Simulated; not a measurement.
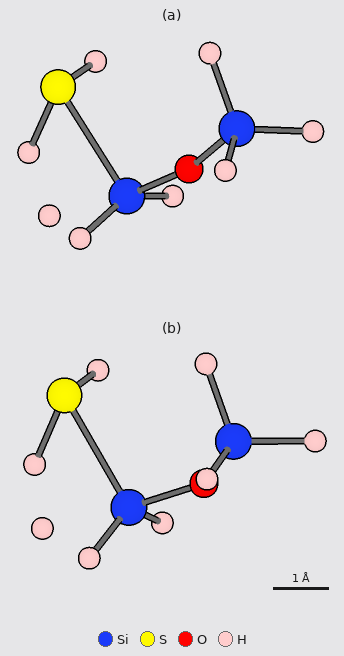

The structure of Si$_{2}$H$_{8}$SO before (top) and after (bottom) a constrained relaxation, at one scale.

Style: ball-and-stick. Shown from a free direction.

The reaction that was planned forms Si1–H8, S2–H7 and breaks Si1–S2, H7–H8 (atoms numbered from 1 in input order).

These are results of RKS PBE0-D4/def2-SVP, not measurements. Settings: held fixed: the distance between atoms 1 (Si) and 8 (H), the distance between atoms 2 (S) and 7 (H), the distance between atoms 1 (Si) and 2 (S), the distance between atoms 7 (H) and 8 (H), counting from 1; force threshold 0.04 eV/Å; at most 150 steps.

### Describe what moved and what it gained.

The largest move after the best rigid fit is that of the O atom, 0.40 Å. By element the largest moves are O 0.40 Å, H 0.39 Å, S 0.23 Å, Si 0.11 Å. Some distances before and after: O–Si 1.631 → 1.677 Å, H–Si 1.463 → 1.496 Å, H–Si 1.449 → 1.480 Å, O–Si 1.626 → 1.656 Å. Among the angles between lasting bonds that change: Si–O–Si 167.0° → 144.4°, H–Si–H 146.5° → 128.7°, S–Si–H 103.5° → 113.3°. The energy falls by 9.21 kcal/mol in 13 accepted moves (15 points after the start). The largest force component left free by the constraints goes from 1.2 to 0.037 eV/Å. The line search rejected the trial steps at points 7, 9 of the run, counted from 0. The forces were under the threshold at step 6 (counted from 0), but the run went on from there.

Time and hardware: a run of the PBE0-D4/def2-SVP calculation behind this (12 atoms in its input) took 21 s of wall time on 4 threads of Arm Neoverse V2. Launch command: `dft run in.yaml --threads 4 --pin off --events-out ev --progress --plain --max-ram 9574MiB`. The host was shared, so the time is rough. The program was a development build.
